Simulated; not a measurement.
Geometry relaxation, with input and output: AlH4ClO

- system: AlH4ClO
- method: RHF/def2-SVP

The input holds or restrains some coordinates. It belongs to a series of runs on one base structure; here: pulled along the bonds that form and break, towards end A. Figures and captions count atoms from 1; the log counts them from 0 in places.

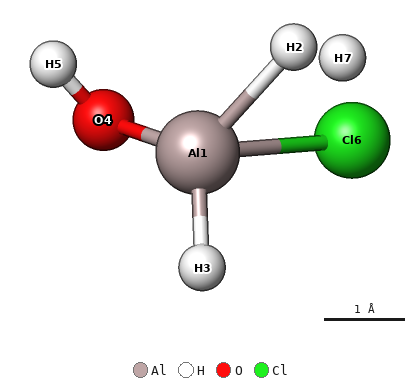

**Figure 1.** The starting structure (ball-and-stick view, seen at a tilt; atoms are numbered from 1 in the order of the input). Sticks mark near contacts. Bond lengths as drawn: Al–Cl 2.53 Å, Al–H 1.56 to 1.91 Å, Al–O 1.78 Å and H–O 1.01 Å.

The input
```yaml
crystal:
  periodic: [false, false, false]
  atoms:
    - { symbol: Al, position_ang: [0.0, 0.0, 0.0] }
    - { symbol: H, position_ang: [0.0, 0.0, 1.91] }
    - { symbol: H, position_ang: [1.351, 0.0, -0.78] }
    - { symbol: O, position_ang: [-1.5415, 0.0, -0.89] }
    - { symbol: H, position_ang: [-2.0512, -0.8467, -0.6815] }
    - { symbol: Cl, position_ang: [-0.3164, 2.38, 0.7978] }
    - { symbol: H, position_ang: [-0.1296, 0.9746, 1.9502] }
basis:
  gaussian: { orbitals: def2-SVP }
hamiltonian:
  xc: hf
relax:
  f_tol: 0.15
  max_steps: 25
  restrain:
    - { distance: [0, 5], at: 3.43, k: 30.0 }
    - { distance: [6, 1], at: 1.86, k: 30.0 }
    - { distance: [0, 1], at: 1.56, k: 30.0 }
    - { distance: [6, 5], at: 1.37, k: 30.0 }
```

Run on 1 thread of Arm Neoverse V2, 24 GiB of memory available, shared host.

Command:
```bash
dft run input.yaml --threads 1 --pin off --max-ram 2048MiB --backend cpu --events-out ev --progress --plain --runs-dir out
```

What the program printed
```
The last accepted step is kept in [file] (removed where the run ends without a failure and the disk answers)
Engine: dft, aarch64-unknown-linux-gnu
Functional definition: HF
  exchange = exact_x
  correlation = 0
701 factors; integrals over basis functions are off by at most 4.2e-4 eV
mean field evaluation 1: about -21175.4487 eV, gradient 3.9e1 eV
mean field evaluation 2: about -21175.4519 eV, gradient 3.9e1 eV
mean field evaluation 4: about -21178.9099 eV, gradient 2.6e0 eV
mean field evaluation 8: about -21178.9370 eV, gradient 1.5e-4 eV
mean field -21178.93698851 eV, -778.3115787287 hartree, gradient 2.4e-5 eV, S^2 0.000000; 0 other end points of the search recorded, 0 dependent functions left out
the calculation of the forces begins
reference -21178.93698851 eV, -778.3115787287 hartree; 21, 21 occupied and 49, 49 virtual orbitals, 701 factors
relax step   1: F+E_penalty+E_count = -21178.93698851 eV  Δ(F+E_penalty+E_count) = +0.000e0 eV  max|allowed force component| = 3.973e0 eV/Å  E_restraint = 28.63088224 eV  max|allowed force component, restraints' pulls added| = 3.502e1 eV/Å  Δτ_max = 0.0000 Å  (28 SCF iters, accepted)
  distance Al 0 - Cl 5 = 2.5300 Å
  distance H 6 - H 1 = 0.9840 Å
  distance Al 0 - H 1 = 1.9100 Å
  distance H 6 - Cl 5 = 1.8270 Å
these checks for a lower state are left out or cut short: starts, cluster_reference, orbital_swaps, neighbouring_geometries, increment
701 factors; integrals over basis functions are off by at most 4.1e-4 eV
mean field evaluation 16: about -21178.7265 eV, gradient 2.7e-5 eV
mean field -21178.72647079 eV, -778.3038423452 hartree, gradient 4.8e-6 eV, S^2 0.000000; 0 other end points of the search recorded, 0 dependent functions left out
the calculation of the forces begins
reference -21178.72647079 eV, -778.3038423452 hartree; 21, 21 occupied and 49, 49 virtual orbitals, 701 factors
relax step   2: F+E_penalty+E_count = -21178.72647079 eV  Δ(F+E_penalty+E_count) = +2.105e-1 eV  max|allowed force component| = 2.693e0 eV/Å  E_restraint = 13.01536965 eV  max|allowed force component, restraints' pulls added| = 2.505e1 eV/Å  Δτ_max = 0.1969 Å  (29 SCF iters, accepted)
  distance Al 0 - Cl 5 = 2.7866 Å
  distance H 6 - H 1 = 1.3075 Å
  distance Al 0 - H 1 = 1.8163 Å
  distance H 6 - Cl 5 = 1.6577 Å
these checks for a lower state are left out or cut short: starts, cluster_reference, orbital_swaps, neighbouring_geometries, increment
701 factors; integrals over basis functions are off by at most 4.9e-4 eV
mean field -21179.36008702 eV, -778.3271273121 hartree, gradient 5.6e-5 eV, S^2 0.000000; 0 other end points of the search recorded, 0 dependent functions left out
the calculation of the forces begins
reference -21179.36008702 eV, -778.3271273121 hartree; 21, 21 occupied and 49, 49 virtual orbitals, 701 factors
relax step   3: F+E_penalty+E_count = -21179.36008702 eV  Δ(F+E_penalty+E_count) = -6.336e-1 eV  max|allowed force component| = 3.123e0 eV/Å  E_restraint = 4.10977680 eV  max|allowed force component, restraints' pulls added| = 1.318e1 eV/Å  Δτ_max = 0.1931 Å  (27 SCF iters, accepted)
  distance Al 0 - Cl 5 = 3.0109 Å
  distance H 6 - H 1 = 1.6092 Å
  distance Al 0 - H 1 = 1.7155 Å
  distance H 6 - Cl 5 = 1.4763 Å
these checks for a lower state are left out or cut short: starts, cluster_reference, orbital_swaps, neighbouring_geometries, increment
701 factors; integrals over basis functions are off by at most 9.0e-4 eV
mean field -21179.90669255 eV, -778.3472146950 hartree, gradient 2.4e-5 eV, S^2 0.000000; 0 other end points of the search recorded, 0 dependent functions left out
the calculation of the forces begins
reference -21179.90669255 eV, -778.3472146950 hartree; 21, 21 occupied and 49, 49 virtual orbitals, 701 factors
relax step   4: F+E_penalty+E_count = -21179.90669255 eV  Δ(F+E_penalty+E_count) = -5.466e-1 eV  max|allowed force component| = 2.138e0 eV/Å  E_restraint = 0.25583924 eV  max|allowed force component, restraints' pulls added| = 3.435e0 eV/Å  Δτ_max = 0.1946 Å  (28 SCF iters, accepted)
  distance Al 0 - Cl 5 = 3.3127 Å
  distance H 6 - H 1 = 1.8814 Å
  distance Al 0 - H 1 = 1.5821 Å
  distance H 6 - Cl 5 = 1.3214 Å
these checks for a lower state are left out or cut short: starts, cluster_reference, orbital_swaps, neighbouring_geometries, increment
701 factors; integrals over basis functions are off by at most 9.6e-4 eV
mean field evaluation 32: about -21179.8127 eV, gradient 1.1e1 eV
mean field -21180.14383285 eV, -778.3559294402 hartree, gradient 2.1e-5 eV, S^2 0.000000; 0 other end points of the search recorded, 0 dependent functions left out
the calculation of the forces begins
reference -21180.14383285 eV, -778.3559294402 hartree; 21, 21 occupied and 49, 49 virtual orbitals, 701 factors
relax step   5: F+E_penalty+E_count = -21180.14383285 eV  Δ(F+E_penalty+E_count) = -2.371e-1 eV  max|allowed force component| = 1.843e0 eV/Å  E_restraint = 0.03314842 eV  max|allowed force component, restraints' pulls added| = 1.301e0 eV/Å  Δτ_max = 0.1944 Å  (28 SCF iters, accepted)
  distance Al 0 - Cl 5 = 3.4053 Å
  distance H 6 - H 1 = 1.8789 Å
  distance Al 0 - H 1 = 1.5741 Å
  distance H 6 - Cl 5 = 1.3377 Å
these checks for a lower state are left out or cut short: starts, cluster_reference, orbital_swaps, neighbouring_geometries, increment
701 factors; integrals over basis functions are off by at most 1.0e-3 eV
mean field -21180.27761850 eV, -778.3608459721 hartree, gradient 2.3e-5 eV, S^2 0.000000; 0 other end points of the search recorded, 0 dependent functions left out
the calculation of the forces begins
reference -21180.27761850 eV, -778.3608459721 hartree; 21, 21 occupied and 49, 49 virtual orbitals, 701 factors
relax step   6: F+E_penalty+E_count = -21180.27761850 eV  Δ(F+E_penalty+E_count) = -1.338e-1 eV  max|allowed force component| = 1.725e0 eV/Å  E_restraint = 0.03225078 eV  max|allowed force component, restraints' pulls added| = 1.332e0 eV/Å  Δτ_max = 0.1946 Å  (28 SCF iters, accepted)
  distance Al 0 - Cl 5 = 3.4376 Å
  distance H 6 - H 1 = 1.8859 Å
  distance Al 0 - H 1 = 1.5660 Å
  distance H 6 - Cl 5 = 1.3328 Å
these checks for a lower state are left out or cut short: starts, cluster_reference, orbital_swaps, neighbouring_geometries, increment
701 factors; integrals over basis functions are off by at most 9.1e-4 eV
mean field -21180.37750617 eV, -778.3645167764 hartree, gradient 2.6e-5 eV, S^2 0.000000; 0 other end points of the search recorded, 0 dependent functions left out
the calculation of the forces begins
reference -21180.37750617 eV, -778.3645167764 hartree; 21, 21 occupied and 49, 49 virtual orbitals, 701 factors
relax step   7: F+E_penalty+E_count = -21180.37750617 eV  Δ(F+E_penalty+E_count) = -9.989e-2 eV  max|allowed force component| = 1.527e0 eV/Å  E_restraint = 0.03150391 eV  max|allowed force component, restraints' pulls added| = 5.837e-1 eV/Å  Δτ_max = 0.1999 Å  (28 SCF iters, accepted)
  distance Al 0 - Cl 5 = 3.4312 Å
  distance H 6 - H 1 = 1.8763 Å
  distance Al 0 - H 1 = 1.5701 Å
  distance H 6 - Cl 5 = 1.3284 Å
these checks for a lower state are left out or cut short: starts, cluster_reference, orbital_swaps, neighbouring_geometries, increment
701 factors; integrals over basis functions are off by at most 9.7e-4 eV
mean field -21180.42707865 eV, -778.3663385314 hartree, gradient 2.4e-5 eV, S^2 0.000000; 0 other end points of the search recorded, 0 dependent functions left out
the calculation of the forces begins
reference -21180.42707865 eV, -778.3663385314 hartree; 21, 21 occupied and 49, 49 virtual orbitals, 701 factors
relax step   8: F+E_penalty+E_count = -21180.42707865 eV  Δ(F+E_penalty+E_count) = -4.957e-2 eV  max|allowed force component| = 1.433e0 eV/Å  E_restraint = 0.03450507 eV  max|allowed force component, restraints' pulls added| = 1.975e-1 eV/Å  Δτ_max = 0.1166 Å  (25 SCF iters, accepted)
  distance Al 0 - Cl 5 = 3.4290 Å
  distance H 6 - H 1 = 1.8686 Å
  distance Al 0 - H 1 = 1.5681 Å
  distance H 6 - Cl 5 = 1.3235 Å
these checks for a lower state are left out or cut short: starts, cluster_reference, orbital_swaps, neighbouring_geometries, increment
701 factors; integrals over basis functions are off by at most 9.6e-4 eV
mean field -21180.42951499 eV, -778.3664280650 hartree, gradient 3.2e-5 eV, S^2 0.000000; 0 other end points of the search recorded, 0 dependent functions left out
the calculation of the forces begins
reference -21180.42951499 eV, -778.3664280650 hartree; 21, 21 occupied and 49, 49 virtual orbitals, 701 factors
relax step   9: F+E_penalty+E_count = -21180.42951499 eV  Δ(F+E_penalty+E_count) = -2.436e-3 eV  max|allowed force component| = 1.453e0 eV/Å  E_restraint = 0.03292945 eV  max|allowed force component, restraints' pulls added| = 9.334e-2 eV/Å  Δτ_max = 0.0460 Å  (22 SCF iters, accepted)
  distance Al 0 - Cl 5 = 3.4295 Å
  distance H 6 - H 1 = 1.8682 Å
  distance Al 0 - H 1 = 1.5687 Å
  distance H 6 - Cl 5 = 1.3247 Å
701 factors; integrals over basis functions are off by at most 9.6e-4 eV
mean field evaluation 64: about -21177.4523 eV, gradient 3.7e1 eV
```

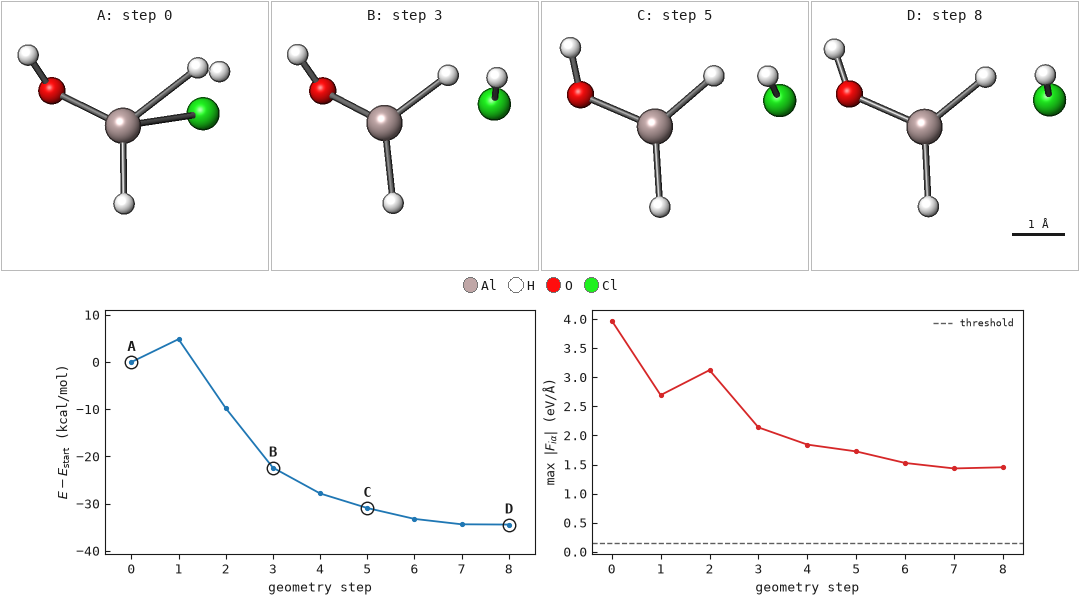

**Figure 2.** Frames of the restrained relaxation (ball-and-stick view, seen at a tilt) above the curves, on which the letters mark them (the first geometry is step 0 here and step 1 in the log).

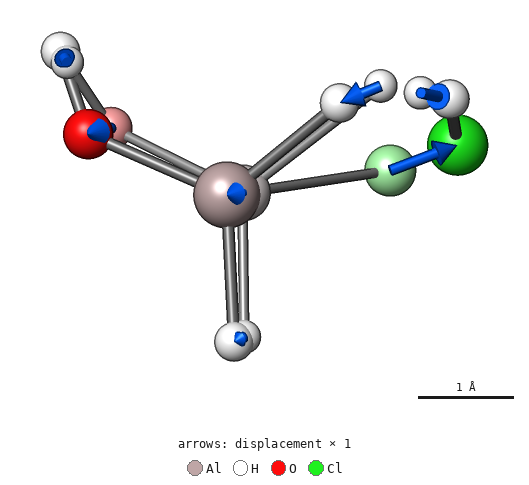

**Figure 3.** Start (faint) and end (solid) with the displacements as blue arrows, at true length (ball-and-stick view, seen at a tilt). The two geometries are laid on each other by the best rigid fit. The largest move after the best rigid fit is that of Cl6, 0.78 Å. By element the largest moves are Cl 0.78 Å, H 0.62 Å, O 0.61 Å, Al 0.28 Å. Distances before and after: Al1–Cl6 2.530 → 3.430 Å, Cl6–H7 1.827 → 1.325 Å, Al1–H2 1.910 → 1.569 Å, Al1–O4 1.780 → 1.687 Å. New bonds form: Cl6–H7 (1.83 → 1.32 Å). Bonds break: Al1–Cl6 (2.53 → 3.43 Å). Among the angles that change: Al1–O4–H5 109.5° → 133.8°, H2–Al1–H3 120.0° → 122.8°, H3–Al1–O4 120.0° → 117.7°. Over 8 geometry steps the energy falls by 34.4 kcal/mol. Largest force component: 4 eV/Å at the start, 1.5 eV/Å at the end. (Atoms are counted from 1 in the order of the input.)

```
mean field -21180.42951499 eV, -778.3664280650 hartree, gradient 3.2e-5 eV, S^2 0.000000; 1 other end points of the search recorded, 0 dependent functions left out
the calculation of the forces begins
reference -21180.42951499 eV, -778.3664280650 hartree; 21, 21 occupied and 49, 49 virtual orbitals, 701 factors
Total energy: -21180.42951499 eV, -778.3664280650 hartree
Atom 0 at     0.040330    -0.267334    -0.068512 Å, force    -0.081117    -0.016996    -0.280530 eV/Å
Atom 1 at    -0.040629    -0.183384     1.495886 Å, force     0.034762    -0.222305     0.180317 eV/Å
Atom 2 at     1.384714    -0.124892    -0.856925 Å, force     0.035425     0.007722     0.017061 eV/Å
Atom 3 at    -1.356429    -0.603524    -0.952204 Å, force    -0.020223    -0.001326     0.046068 eV/Å
Atom 4 at    -2.258799    -0.732568    -0.719089 Å, force     0.050292     0.011257    -0.016377 eV/Å
Atom 5 at    -0.283029     2.805609     1.419505 Å, force     0.114103    -1.231575     0.575222 eV/Å
Atom 6 at    -0.173858     1.613993     1.987838 Å, force    -0.133242     1.453224    -0.521761 eV/Å
Dipole moment:    -0.180167    -0.249155     0.300608 e Å
```

Trajectory as extended XYZ (Å, eV, eV/Å), 9 frames, from step=1 to step=9
```
7
Properties=species:S:1:pos:R:3:forces:R:3 step=1 energy=-21178.93699
Al    0.0000    0.0000    0.0000   -1.8161   3.7378  -0.7236
H     0.0000    0.0000    1.9100   -0.1785   0.7789   0.0361
H     1.3510    0.0000   -0.7800    0.1650  -0.7100   0.5109
O    -1.5415    0.0000   -0.8900    0.1585  -3.9734   2.3102
H    -2.0512   -0.8467   -0.6815    1.0778   2.6444  -1.0244
Cl   -0.3164    2.3800    0.7978    0.4045  -0.9172   0.1525
H    -0.1296    0.9746    1.9502    0.1887  -1.5605  -1.2616
7
Properties=species:S:1:pos:R:3:forces:R:3 step=2 energy=-21178.72647
Al    0.0070   -0.1336    0.0119   -1.3667   2.3319   0.1434
H     0.0170   -0.1335    1.8282   -0.1213  -0.0599  -1.1480
H     1.3529   -0.0086   -0.7748    0.0671  -0.4797   0.2781
O    -1.5319   -0.0257   -0.8705    0.7998  -2.6931   1.7531
H    -2.0507   -0.8355   -0.6889    0.3832   1.5789  -0.6398
Cl   -0.3275    2.4837    0.9081    0.4879  -2.4300   1.8777
H    -0.1546    1.1611    1.8925   -0.2501   1.7519  -2.2645
7
Properties=species:S:1:pos:R:3:forces:R:3 step=3 energy=-21179.36009
Al    0.0142   -0.2666    0.0246   -0.9698   1.9690   0.0470
H     0.0285   -0.2444    1.7398   -0.0844  -0.6704  -1.2999
H     1.3521   -0.0121   -0.7734   -0.0679  -0.4867   0.1835
O    -1.5169   -0.0475   -0.8542    1.3458  -1.8458   1.3550
H    -2.0521   -0.8247   -0.6935   -0.2682   0.7131  -0.3905
Cl   -0.3345    2.5555    1.0144    0.4703  -2.8020   2.1277
H    -0.1791    1.3476    1.8488   -0.4258   3.1229  -2.0228
7
Properties=species:S:1:pos:R:3:forces:R:3 step=4 energy=-21179.90669
Al    0.0395   -0.4093    0.0089   -0.9129   2.1382  -0.7605
H     0.0183   -0.3117    1.5878   -0.0106  -0.7885   0.0212
H     1.3483   -0.0464   -0.7736    0.1590  -0.5313  -0.0389
O    -1.4743   -0.1096   -0.8419    1.2806  -1.4798   0.8555
H    -2.0777   -0.8236   -0.6900   -0.5189   0.3530  -0.2301
Cl   -0.3400    2.6692    1.1721    0.2016  -1.0795   0.7396
H    -0.2018    1.5393    1.8432   -0.1988   1.3879  -0.5868
7
Properties=species:S:1:pos:R:3:forces:R:3 step=5 energy=-21180.14383
Al    0.0437   -0.3207   -0.0141   -1.0001   0.9642  -0.9940
H    -0.0080   -0.3116    1.5592   -0.0400  -0.3890   0.0864
H     1.3800   -0.1193   -0.7912    0.1580  -0.1953  -0.0312
O    -1.4533   -0.2213   -0.9207    0.7207  -1.3012   1.1471
H    -2.1210   -0.8503   -0.6444    0.1645   0.7386  -0.3856
Cl   -0.3218    2.7892    1.3240    0.1940  -1.6603   0.5781
H    -0.2073    1.5419    1.7938   -0.1971   1.8429  -0.4008
7
Properties=species:S:1:pos:R:3:forces:R:3 step=6 energy=-21180.27762
Al    0.0357   -0.2607   -0.0607   -0.5472   0.1514  -1.3889
H    -0.0510   -0.2683    1.5029   -0.0816  -0.2010   0.1871
H     1.4286   -0.1545   -0.8227   -0.3196  -0.0203   0.1876
O    -1.4284   -0.3911   -1.0123    0.8290  -0.4570   1.3317
H    -2.1579   -0.8205   -0.5740    0.1266   0.3777  -0.4468
Cl   -0.2771    2.8290    1.4132    0.0608  -1.5763   0.4789
H    -0.2377    1.5740    1.8601   -0.0679   1.7255  -0.3495
7
Properties=species:S:1:pos:R:3:forces:R:3 step=7 energy=-21180.37751
Al    0.0406   -0.2719   -0.1469    0.2630   0.2741   0.2678
H    -0.1160   -0.1413    1.4099    0.0843  -0.3807   0.1992
H     1.4328   -0.1501   -0.8385    0.0535  -0.0311  -0.1561
O    -1.3760   -0.5585   -1.0018   -0.3407  -0.2307  -0.1236
H    -2.1924   -0.7624   -0.5746   -0.0482   0.0660  -0.2065
Cl   -0.2522    2.7749    1.4036    0.0286  -1.2249   0.7610
H    -0.2244    1.6174    2.0548   -0.0405   1.5272  -0.7418
7
Properties=species:S:1:pos:R:3:forces:R:3 step=8 energy=-21180.42708
Al    0.0345   -0.2600   -0.0806    0.0236  -0.0344  -0.2562
H    -0.0627   -0.1768    1.4823    0.0215  -0.2250   0.1850
H     1.3831   -0.1326   -0.8591    0.0759   0.0314   0.0060
O    -1.3535   -0.6035   -0.9765    0.0940   0.0231   0.0319
H    -2.2336   -0.7404   -0.6815   -0.1975  -0.0255  -0.0171
Cl   -0.2675    2.8060    1.4249    0.0779  -1.2027   0.5687
H    -0.1880    1.6152    1.9970   -0.0954   1.4330  -0.5183
7
Properties=species:S:1:pos:R:3:forces:R:3 step=9 energy=-21180.42951
Al    0.0403   -0.2673   -0.0685   -0.0811  -0.0170  -0.2805
H    -0.0406   -0.1834    1.4959    0.0348  -0.2223   0.1803
H     1.3847   -0.1249   -0.8569    0.0354   0.0077   0.0171
O    -1.3564   -0.6035   -0.9522   -0.0202  -0.0013   0.0461
H    -2.2588   -0.7326   -0.7191    0.0503   0.0113  -0.0164
Cl   -0.2830    2.8056    1.4195    0.1141  -1.2316   0.5752
H    -0.1739    1.6140    1.9878   -0.1332   1.4532  -0.5218
```

Results in brief

| quantity | value |
| --- | --- |
| outcome | converged under the restraints of the input |
| total energy | −21180.4295 eV |
| mean-field energy | −21180.4295 eV |
| largest force (length of the vector) at the end, held atoms and coordinates included | 1.550 eV/Å |
| wall time | 7.4 s |
| peak memory | 0.12 GiB |
